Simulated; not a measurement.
## Scatterers in a linear Ni chain

Wanted: T(E), conductance and thermopower of the chain with each of a few defects.

Calculated with an electronic-structure code; DFT PBE, plane waves, PAW; relaxation of a chain's period, in the first sound run; inputs show where later runs differ.

### 1. The starting structure

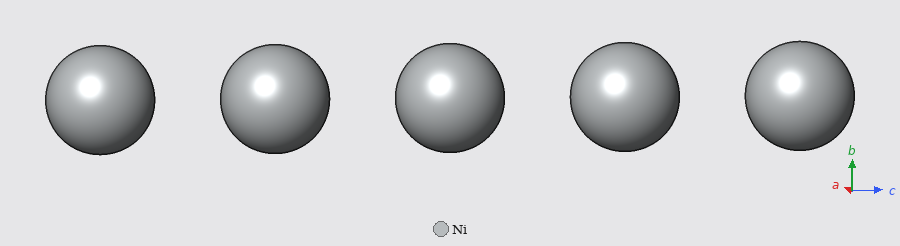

The cell as given, from the side, with the c axis across the page (nickel light grey). 1×1×4 cells are drawn. Some periodic images of atoms are drawn too.

The cell holds 1 atom: 1 Ni. Its edges and angles: a = 7.500 Å, b = 7.500 Å, c = 2.306 Å, α = 90.0°, β = 90.0°, γ = 90.0°. Vacuum lies along a and b. The structure's axis is c.

### 2. Relaxing the period

Band widths follow the bond lengths, so the chain is relaxed first. The atoms and the third cell vector are free; the box across stays fixed as vacuum. Moments are seeded so that a magnetic state can form if it lies lower. A Fermi-Dirac smearing is set since the result may be a metal. The pressure printed is a third of the stress's trace over the whole box, vacuum included; only the stress along the axis is relaxed.

File input.yaml:

```yaml
crystal:
  lattice:
    - [7.5, 0.0, 0.0]
    - [0.0, 7.5, 0.0]
    - [0.0, 0.0, 2.3064]
  atoms:
    - { symbol: Ni, position: [0.5, 0.5, 0.0], spin: 1.0 }
magnetization:
  spin_polarized: true
kpoints:
  mp_grid: { grid: [1, 1, 35] }
scf:
  occupations: { method: fermi_dirac, width: 0.05 }
hamiltonian:
  xc: pbe
relax:
  cell: { fix: [a, b, alpha, beta, gamma] }
  max_steps: 60
```

The run is started by

```sh
dft run input.yaml --threads 4 --pin off --max-ram 8192MiB --backend cpu --events-out ev --progress --plain --runs-dir out
```

Numbers of over 12 decimals in the logs are rounded to 6 here.

Log:

```text
Engine: dft, x86_64-unknown-linux-gnu
Pseudopotentials: kind: paw
Pseudopotential: Ni, paw, valence charge 18, recommended cutoff 420 eV (normal), Ni.paw
Functional definition: PBE
  parameter kappa = 0.804
  parameter beta = 0.066725
  exchange = pbe_x(kappa = kappa, mu = beta*pi^2/3)
  correlation = pbe_c(beta = beta)
Crystal: 1 atoms, lattice volume = 129.735 Å³
Basis set: ecut = 420 eV, 2527 PW (Γ), exchange–correlation on 108×108×32 points (8 copies of the dense FFT grid, shifted against one another)
Bands: 14, of which v1, the nominal top of the filled ones, is band 9 counted from 1 (8 counted from 0)
Symmetry: 16 space group operations
Space group: P4/mmm (ITA 123), of the structure as read, at distance tolerance 5.1e-5 Å
Magnetic group: BNS 123.339 (UNI 999), of the structure as read, at distance tolerance 5.1e-5 Å
k-points: 18 of 35
Non-local potential: Ni, projectors of the file, l = 0: 3, l = 1: 2, l = 2: 3, l = 3: 1
PAW form: soft (Blöchl's): semilocal exchange-correlation on the pseudo side does not see the compensation charge
PAW one-centre angular grid: Ni, 590 points (default); XC on 64 Gauss nodes
Initial density: superposition of atomic densities (neutral atoms: chi_scale 0, normalization atom)
Starting moments: Σ|m| = 1 μB on 1 of 1 site
Initial wavefunctions: pseudopotential atomic-orbital guess
Functional: x = pbe(κ = 0.804, μ = 0.219515), c = pbe(β = 0.066725)
SCF iter   1: F=—  HF=-5835.688372 eV  |F-HF|=—  |Δ(HF+E_count)|=         —  Δρ=3.26e-2 (↑3.26e-2 ↓1.11e-2)  dr2=1.77e0  dr2_m=1.90e-1  M=1.238 μB ∫|m|=1.242 μB  β_m=0.30  ethr=3.10e-3  ⟨swp⟩=5.3  Hψ=2947  notcnv=0
Mixer restart at iter 1: flushing history
preconditioner: auto → LDOS  [metal: Δε(μ)=0.020 eV  Ē_g=6.635 eV  σ=0.050 eV  W_gap=0.10  n_scr=20 (ndim 8)  ℏωp=10.3 eV  f_vac=0.709  D(μ)=5.74/eV (n_scr^D=38)]
spin=Collinear: LDOS preconditioning applied to the charge; magnetization (m = ρ↑ − ρ↓) channel mixes plain (no charge-response kernel on spin).
SCF iter   2: F=—  HF=-5836.140544 eV  |F-HF|=—  |Δ(HF+E_count)|=   4.52e-1  Δρ=1.87e-2 (↑1.87e-2 ↓7.13e-3)  dr2=4.54e-1  dr2_m=1.37e-1  M=1.289 μB ∫|m|=1.296 μB  β_m=0.49  ethr=3.10e-3  ⟨swp⟩=2.3  Hψ=1143  notcnv=0  defer=8
SCF iter   3: F=—  HF=-5836.739192 eV  |F-HF|=—  |Δ(HF+E_count)|=   5.99e-1  Δρ=4.94e-3 (↑4.94e-3 ↓4.02e-3)  dr2=8.00e-2  dr2_m=4.51e-3  M=1.225 μB ∫|m|=1.256 μB  β_m=0.57  ethr=2.52e-3  ⟨swp⟩=2.9  Hψ=955  notcnv=0  defer=8
SCF iter   4: F=—  HF=-5836.880120 eV  |F-HF|=—  |Δ(HF+E_count)|=         —  Δρ=3.13e-3 (↑1.47e-3 ↓3.13e-3)  dr2=3.61e-3  dr2_m=5.74e-3  M=1.199 μB ∫|m|=1.233 μB  β_m=0.57  ethr=4.44e-4  ⟨swp⟩=2.7  Hψ=1026  notcnv=0  defer=8
Mixer restart at iter 4: flushing history
SCF iter   5: F=—  HF=-5836.892268 eV  |F-HF|=—  |Δ(HF+E_count)|=   1.21e-2  Δρ=1.80e-3 (↑1.15e-3 ↓1.80e-3)  dr2=7.09e-4  dr2_m=2.21e-3  M=1.196 μB ∫|m|=1.228 μB  β_m=0.79  ethr=2.01e-5  ⟨swp⟩=2.0  Hψ=947  notcnv=0  defer=8
SCF iter   6: F=—  HF=-5836.898437 eV  |F-HF|=—  |Δ(HF+E_count)|=   6.17e-3  Δρ=1.75e-3 (↑3.81e-4 ↓1.75e-3)  dr2=2.27e-3  dr2_m=7.51e-4  M=1.180 μB ∫|m|=1.210 μB  β_m=0.83  ethr=3.94e-6  ⟨swp⟩=2.0  Hψ=1027  notcnv=0  defer=10
SCF iter   7: F=—  HF=-5836.898624 eV  |F-HF|=—  |Δ(HF+E_count)|=   1.86e-4  Δρ=1.35e-3 (↑7.71e-5 ↓1.35e-3)  dr2=2.94e-4  dr2_m=5.58e-4  M=1.183 μB ∫|m|=1.212 μB  β_m=0.68  ethr=3.94e-6  ⟨swp⟩=2.1  Hψ=945  notcnv=0  defer=10
SCF iter   8: F=-5836.903317 eV  HF=-5836.901742 eV  |F-HF|=1.58e-3  |Δ(HF+E_count)|=   3.12e-3  Δρ=2.24e-3 (↑1.26e-4 ↓2.24e-3)  dr2=7.57e-4  dr2_m=1.55e-3  M=1.185 μB ∫|m|=1.214 μB  β_m=0.35  ethr=1.63e-6  ⟨swp⟩=2.0  Hψ=934  notcnv=0  defer=10
SCF iter   9: F=-5836.906213 eV  HF=-5836.905033 eV  |F-HF|=1.18e-3  |Δ(HF+E_count)|=   3.29e-3  Δρ=1.93e-3 (↑6.21e-5 ↓1.93e-3)  dr2=5.96e-4  dr2_m=1.16e-3  M=1.187 μB ∫|m|=1.218 μB  β_m=0.96  ethr=1.63e-6  ⟨swp⟩=2.0  Hψ=900  notcnv=0  defer=10
SCF iter  10: F=-5836.899981 eV  HF=-5836.899146 eV  |F-HF|=8.35e-4  |Δ(HF+E_count)|=   5.89e-3  Δρ=1.64e-3 (↑8.97e-5 ↓1.64e-3)  dr2=4.29e-4  dr2_m=8.05e-4  M=1.184 μB ∫|m|=1.213 μB  β_m=0.96  ethr=1.63e-6  ⟨swp⟩=2.0  Hψ=1078  notcnv=0  defer=10  recentre
SCF iter  11: F=-5836.907559 eV  HF=-5836.907537 eV  |F-HF|=2.13e-5  |Δ(HF+E_count)|=   8.39e-3  Δρ=3.52e-4 (↑3.79e-5 ↓3.52e-4)  dr2=3.39e-5  dr2_m=3.59e-5  M=1.192 μB ∫|m|=1.225 μB  β_m=0.97  ethr=1.63e-6  ⟨swp⟩=2.4  Hψ=1048  notcnv=0  defer=10
SCF iter  12: F=-5836.907084 eV  HF=-5836.906352 eV  |F-HF|=7.32e-4  |Δ(HF+E_count)|=   1.19e-3  Δρ=1.56e-3 (↑9.65e-6 ↓1.56e-3)  dr2=3.76e-4  dr2_m=7.25e-4  M=1.189 μB ∫|m|=1.221 μB  β_m=0.97  ethr=1.88e-7  ⟨swp⟩=2.5  Hψ=1219  notcnv=0  defer=10  recentre
SCF iter  13: F=-5836.905409 eV  HF=-5836.899147 eV  |F-HF|=6.26e-3  |Δ(HF+E_count)|=   7.20e-3  Δρ=4.53e-3 (↑4.09e-5 ↓4.53e-3)  dr2=3.18e-3  dr2_m=6.15e-3  M=1.196 μB ∫|m|=1.233 μB  β_m=0.97  ethr=1.88e-7  ⟨swp⟩=3.1  Hψ=1264  notcnv=0  defer=10  recentre
SCF iter  14: F=-5836.907573 eV  HF=-5836.907566 eV  |F-HF|=6.85e-6  |Δ(HF+E_count)|=   8.42e-3  Δρ=1.98e-4 (↑6.12e-6 ↓1.98e-4)  dr2=5.98e-6  dr2_m=1.19e-5  M=1.191 μB ∫|m|=1.224 μB  β_m=0.76  ethr=1.88e-7  ⟨swp⟩=3.0  Hψ=1457  notcnv=0  defer=10
SCF iter  15: F=-5836.907576 eV  HF=-5836.907575 eV  |F-HF|=9.77e-7  |Δ(HF+E_count)|=   8.82e-6  Δρ=5.81e-5 (↑1.71e-6 ↓5.81e-5)  dr2=6.04e-7  dr2_m=1.03e-6  M=1.192 μB ∫|m|=1.224 μB  β_m=0.87  ethr=3.32e-8  ⟨swp⟩=2.7  Hψ=831  notcnv=0  defer=10
SCF iter  16: F=-5836.907576 eV  HF=-5836.907576 eV  |F-HF|=1.38e-7  |Δ(HF+E_count)|=   9.59e-7  Δρ=2.28e-5 (↑1.29e-6 ↓2.28e-5)  dr2=9.28e-8  dr2_m=1.53e-7  M=1.192 μB ∫|m|=1.224 μB  β_m=0.94  ethr=3.36e-9  ⟨swp⟩=1.9  Hψ=555  notcnv=0  defer=10
SCF iter  17: F=-5836.907576 eV  HF=-5836.907576 eV  |F-HF|=1.63e-8  |Δ(HF+E_count)|=   1.89e-7  Δρ=7.66e-6 (↑8.14e-7 ↓7.66e-6)  dr2=1.13e-8  dr2_m=1.74e-8  M=1.192 μB ∫|m|=1.224 μB  β_m=0.74  ethr=5.15e-10  ⟨swp⟩=2.8  Hψ=849  notcnv=0  defer=10
SCF iter  18: F=-5836.907576 eV  HF=-5836.907576 eV  |F-HF|=2.40e-9  |Δ(HF+E_count)|=   3.04e-8  Δρ=4.84e-6 (↑3.30e-7 ↓4.84e-6)  dr2=5.23e-9  dr2_m=7.29e-9  M=1.192 μB ∫|m|=1.224 μB  ethr=6.29e-11  ⟨swp⟩=1.7  Hψ=1616  notcnv=0
at 2 of the mixer's solves, the last at iteration 8, it left a direction of its history that read negative out of its fit and stepped the other way along it
SCF 1 converged in 18 iterations: F = -5836.907576 eV  dr2 = 5.23e-9
  greatest PAW one-centre occupation: 1.002 electrons in one spin orbital (limit 2), on the Ni atom at site 0 (counted from 0), in its partial waves of l = 1
[...]
SCF iter   6: F=—  HF=-5836.955575 eV  |F-HF|=—  |Δ(HF+E_count)|=   1.53e-5  Δρ=1.22e-4 (↑4.17e-5 ↓1.22e-4)  dr2=1.73e-5  dr2_m=2.67e-6  M=1.141 μB ∫|m|=1.182 μB  β_m=0.80  ethr=7.06e-8  ⟨swp⟩=2.1  Hψ=649  notcnv=0
SCF iter   7: F=—  HF=-5836.955578 eV  |F-HF|=—  |Δ(HF+E_count)|=   2.39e-6  Δρ=3.24e-5 (↑1.02e-5 ↓3.24e-5)  dr2=9.96e-7  dr2_m=2.20e-7  M=1.140 μB ∫|m|=1.182 μB  β_m=0.80  ethr=7.06e-8  ⟨swp⟩=2.1  Hψ=690  notcnv=0
SCF iter   8: F=—  HF=-5836.955578 eV  |F-HF|=—  |Δ(HF+E_count)|=   2.48e-7  Δρ=4.76e-6 (↑2.41e-6 ↓4.76e-6)  dr2=8.15e-9  dr2_m=8.56e-9  M=1.140 μB ∫|m|=1.182 μB  β_m=0.90  ethr=5.53e-9  ⟨swp⟩=2.9  Hψ=983  notcnv=0
SCF iter   9: F=-5836.955578 eV  HF=-5836.955578 eV  |F-HF|=9.85e-10  |Δ(HF+E_count)|=   9.88e-9  Δρ=1.31e-6 (↑3.61e-7 ↓1.31e-6)  dr2=1.59e-9  dr2_m=5.34e-10  M=1.140 μB ∫|m|=1.182 μB  ethr=4.53e-11  ⟨swp⟩=2.7  Hψ=1896  notcnv=0
SCF 3 converged in 9 iterations: F = -5836.955578 eV  dr2 = 1.59e-9
relax step   3: F+E_penalty+E_count = -5836.95557789 eV  Δ(F+E_penalty+E_count) = -2.090e-2 eV  max|allowed force component| = 0.000e0 eV/Å  Δτ_max = 0.0000 Å  P = +0.158 GPa  Ω = 120.984 Å³  energy of the carried Pulay correction = +4.844e-4 eV  fix = [a, b, alpha, beta, gamma]  reactions: a -0.119, b -0.119 GPa  (9 SCF iters, dr2 threshold 1.00e-7 eV, accepted)
[...]
relax step   4: F+E_penalty+E_count = -5836.95913545 eV  Δ(F+E_penalty+E_count) = -3.558e-3 eV  max|allowed force component| = 0.000e0 eV/Å  Δτ_max = 0.0000 Å  P = -0.072 GPa  Ω = 122.615 Å³  energy of the carried Pulay correction = +3.928e-4 eV  fix = [a, b, alpha, beta, gamma]  reactions: a -0.119, b -0.119 GPa  (8 SCF iters, dr2 threshold 1.00e-7 eV, accepted)
Basis set: ecut = 420 eV, 2431 PW (Γ), exchange–correlation on 108×108×30 points (8 copies of the dense FFT grid, shifted against one another)
Initial wavefunctions: pseudopotential atomic-orbital guess (no wavefunctions were taken with the density)
iter 1 solved again at ethr=1.67e-7 eV; its pass at ethr=3.10e-3 eV (dr2=3.01e-5 eV) is discarded
SCF iter   1: F=—  HF=-5836.958609 eV  |F-HF|=—  |Δ(HF+E_count)|=         —  Δρ=1.02e-4 (↑3.48e-5 ↓1.02e-4)  dr2=1.23e-5  dr2_m=1.92e-6  M=1.158 μB ∫|m|=1.195 μB  β_m=0.65  ethr=1.67e-7  ⟨swp⟩=3.0  Hψ=4265  notcnv=0
preconditioner: auto → LDOS  [metal: Δε(μ)=0.048 eV  Ē_g=6.867 eV  σ=0.050 eV  W_gap=0.24  n_scr=8 (ndim 8)  ℏωp=10.6 eV  f_vac=0.740  D(μ)=2.55/eV (n_scr^D=20)]
spin=Collinear: LDOS preconditioning applied to the charge; magnetization (m = ρ↑ − ρ↓) channel mixes plain (no charge-response kernel on spin).
SCF iter   2: F=—  HF=-5836.958607 eV  |F-HF|=—  |Δ(HF+E_count)|=   2.34e-6  Δρ=5.09e-5 (↑5.09e-5 ↓4.53e-5)  dr2=8.20e-6  dr2_m=1.61e-8  M=1.157 μB ∫|m|=1.194 μB  β_m=0.57  ethr=6.83e-8  ⟨swp⟩=2.1  Hψ=806  notcnv=0
SCF iter   3: F=—  HF=-5836.958605 eV  |F-HF|=—  |Δ(HF+E_count)|=   2.05e-6  Δρ=3.28e-5 (↑1.74e-5 ↓3.28e-5)  dr2=5.34e-7  dr2_m=5.36e-7  M=1.157 μB ∫|m|=1.194 μB  β_m=0.57  ethr=4.55e-8  ⟨swp⟩=2.3  Hψ=656  notcnv=0
SCF iter   4: F=—  HF=-5836.958606 eV  |F-HF|=—  |Δ(HF+E_count)|=   7.76e-7  Δρ=2.31e-5 (↑2.31e-5 ↓7.49e-6)  dr2=7.65e-7  dr2_m=1.06e-7  M=1.157 μB ∫|m|=1.194 μB  β_m=0.60  ethr=2.96e-9  ⟨swp⟩=2.0  Hψ=899  notcnv=0
SCF iter   5: F=—  HF=-5836.958606 eV  |F-HF|=—  |Δ(HF+E_count)|=   5.07e-7  Δρ=1.19e-5 (↑1.19e-5 ↓4.55e-6)  dr2=2.09e-7  dr2_m=3.01e-8  M=1.157 μB ∫|m|=1.194 μB  β_m=0.80  ethr=2.96e-9  ⟨swp⟩=1.7  Hψ=584  notcnv=0
SCF iter   6: F=—  HF=-5836.958606 eV  |F-HF|=—  |Δ(HF+E_count)|=   1.39e-8  Δρ=3.72e-6 (↑3.72e-6 ↓1.45e-6)  dr2=2.28e-8  dr2_m=2.17e-9  M=1.157 μB ∫|m|=1.194 μB  β_m=0.59  ethr=1.16e-9  ⟨swp⟩=1.6  Hψ=547  notcnv=0
SCF iter   7: F=—  HF=-5836.958606 eV  |F-HF|=—  |Δ(HF+E_count)|=   2.01e-8  Δρ=5.20e-7 (↑3.41e-7 ↓5.20e-7)  dr2=4.09e-10  dr2_m=6.31e-11  M=1.157 μB ∫|m|=1.194 μB  β_m=0.79  ethr=1.27e-10  ⟨swp⟩=2.1  Hψ=625  notcnv=0
SCF iter   8: F=—  HF=-5836.958606 eV  |F-HF|=—  |Δ(HF+E_count)|=   1.61e-8  Δρ=2.01e-7 (↑2.01e-7 ↓1.52e-7)  dr2=5.46e-11  dr2_m=1.16e-11  M=1.157 μB ∫|m|=1.194 μB  β_m=0.72  ethr=2.27e-12  ⟨swp⟩=2.1  Hψ=701  notcnv=0
SCF iter   9: F=—  HF=-5836.958606 eV  |F-HF|=—  |Δ(HF+E_count)|=  6.37e-12  Δρ=9.04e-8 (↑2.66e-8 ↓9.04e-8)  dr2=1.76e-12  dr2_m=3.00e-12  M=1.157 μB ∫|m|=1.194 μB  β_m=0.86  ethr=1.00e-12  ⟨swp⟩=1.6  Hψ=525  notcnv=0
SCF iter  10: F=—  HF=-5836.958606 eV  |F-HF|=—  |Δ(HF+E_count)|=  1.36e-11  Δρ=4.49e-8 (↑1.76e-8 ↓4.49e-8)  dr2=3.55e-13  dr2_m=8.73e-13  M=1.157 μB ∫|m|=1.194 μB  β_m=0.93  ethr=1.00e-12  ⟨swp⟩=1.2  Hψ=512  notcnv=0
SCF iter  11: F=-5836.958606 eV  HF=-5836.958606 eV  |F-HF|=3.64e-12  |Δ(HF+E_count)|=  3.64e-12  Δρ=6.88e-8 (↑1.15e-8 ↓6.88e-8)  dr2=3.12e-12  dr2_m=1.40e-12  M=1.157 μB ∫|m|=1.194 μB  ethr=1.00e-12  ⟨swp⟩=3.6  Hψ=1837  notcnv=0
SCF 5 converged in 11 iterations: F = -5836.958606 eV  dr2 = 3.12e-12
relax step   5: F+E_penalty+E_count = -5836.95860603 eV  Δ(F+E_penalty+E_count) = +5.294e-4 eV  max|allowed force component| = 0.000e0 eV/Å  Δτ_max = 0.0000 Å  P = -0.070 GPa  Ω = 122.615 Å³  fix = [a, b, alpha, beta, gamma]  reactions: a -0.117, b -0.117 GPa  stress off target by 2.52e-2 GPa on what of the cell is left free  SCF on the basis re-selected at this cell (its energy is not comparable with the rows above)  (11 SCF iters)
basis re-selected at this cell: Δ(F+E_penalty+E_count) = +5.294e-4 eV, ΔP = +0.002 GPa vs the last step (what re-selecting the basis moved, of the pressure what is left beyond the Pulay correction that the steps carried, after the strain that the cell walked since its last selection, with what the two solves' SCF thresholds leave and, on support functions, any second-order correction that the steps lacked; it is no measure of the basis error at this ecutwfc). The dense FFT grid was sized anew with the basis: this SCF ran on 54×54×15 points, the steps before it on 54×54×16, so part of this shift can come from that change (see relax.cell in the input reference). [rest of the remark cut]
SCF converged after 11 iterations
Magnetization: 1.1566 μB (9.5783 up, 8.4217 down)
Absolute magnetization: 1.1937 μB (∫|ρ↑−ρ↓|, with the PAW one-centre terms)
Spin contamination: 0.0077 ħ² per cell (⟨S²⟩ above its minimum at these occupations)
Per-site moments (μB) at R_I (Å): [(1.111398, 0.899180)]
Free energy (F): -5836.958606 eV
Harris-Foulkes:  -5836.958606 eV  (|F-HF|=3.64e-12)
Internal energy: -5836.936977 eV  (E = F + TS)
E sigma→0 (E₀):  -5836.947791 eV
Entropy (-TS):   -0.021629 eV (-21.629 meV/atom)
Fermi energy:    -2.877176 eV
--- Per-component energies (eV) ---
  E_band       = -649.893675
  E_kinetic    = 280.133497
  E_local      = -8338.552871  (includes V_loc(G=0)·N_el)
  E_nonlocal   = 644.447635
  E_hartree    = 3702.676033
  E_xc         = -80.639742
  E_vxc        = -103.546105  (∫ρ·V_xc dr)
  E_paw        = -1636.616110  (= ΣΔE_a)
  E_vpaw       = -537.728603  (= ΣTr[D̂ρ^β])
  E_aug_tail   = 0.000532  (compensation charges beyond the density's cutoff)
  E_ewald      = -408.385951
  E_smearing   = -0.021629  (= −TS)
  E_closure    = -0.000000  (closes the sum)
  Σ components = -5836.958606   (vs F -5836.958606, Δ=0.00e0)
--- Forces (eV/Å), atoms counted from 1 ---
  atom   1  Ni     0.00000000     0.00000000     0.00000000
  max |Σ_I F_I| component: 2.27e-28 eV/Å
--- Stress (GPa, compression-positive) ---
       -0.117445       0.000000       0.000000
        0.000000      -0.117445       0.000000
        0.000000       0.000000       0.025202
  P = ⅓ Tr σ = -0.0699 GPa (-0.699 kbar)
--- Relaxed structure (4 steps of the walk, 4 accepted, 1 SCFs on fresh bases) ---
  F+E_penalty+E_count = -5836.95860603 eV   max|allowed force component| = 0.000e0 eV/Å   (the final SCF, on the basis selected at the relaxed cell)
  cell:  # Å, volume = 122.6154 Å³
    - [7.5, 0.0, 0.0]
    - [0.0, 7.5, 0.0]
    - [0.0, 0.0, 2.179829]
  atoms:
    - { symbol: Ni, position: [0.5, 0.5, 0.0] }
```

Run time: 2.6 s. Hardware: 4 threads of AMD EPYC 9R45, shared host; peak memory 0.48 GiB.

The steps of the relaxation:

```
step  energy less that of the first step (eV)  largest force component (eV/Å)  pressure (GPa)  volume (Å³)
   1                                   0.0000                          0.0000           -0.78       129.73
   2                                  -0.0271                          0.0000           -0.60       127.39
   3                                  -0.0480                          0.0000            0.16       120.98
   4                                  -0.0516                          0.0000           -0.07       122.62
  5*                                  -0.0510                          0.0000           -0.07       122.62
```

Relaxation steps marked * repeat the geometry before them on a plane-wave basis chosen anew for their cell, so energy and pressure can jump there.

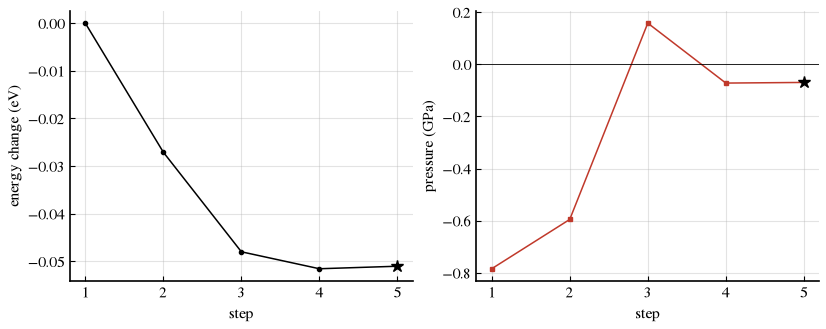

Energy and pressure along the relaxation. Stars mark steps on a basis chosen anew.

```
cell as run  before  after  change
      c (Å)   2.306  2.180  -5.5 %
```

Final coordinates:

```
Ni
1.0
     7.50000    0.00000    0.00000
     0.00000    7.50000    0.00000
     0.00000    0.00000    2.17983
Ni
1
Direct
  0.50000 0.50000 0.00000
```

This step gave:

| Property | Result |
| --- | --- |
| energy at zero smearing | -5836.9478 eV |
| total moment | 1.157 μB |
| absolute moment | 1.194 μB |
| cell length along the wire | 2.180 Å |

Site moment by atom:

```
atom  site moment (μB)
 Ni1              1.11
```

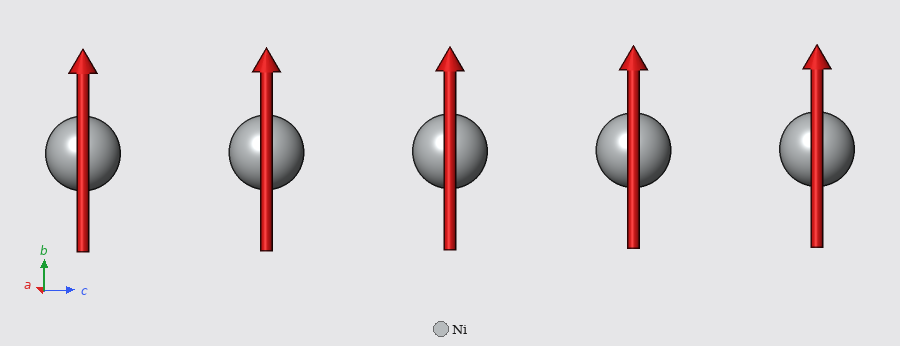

Site moment as arrows, the longest 1.11 μB. Up and down stand for the sign. Arrows give size and sign along the axis of quantisation, drawn up and down the page. 1×1×4 cells are drawn. Some periodic images of atoms are drawn too.

The cell's length comes to 2.180 Å with an absolute moment of 1.19 μB a cell.

(Continued in part 2 of 6.)

[Logs are printed without paths, hosts, clocks, repeated set-up lines and the standing remarks that a program may print on its own settings, such as how far it seeks lower states.]

[Hosts, paths, dates, database ids (printed as entryN), source tags and the programs' standing remarks are cut or masked in the printed files.]
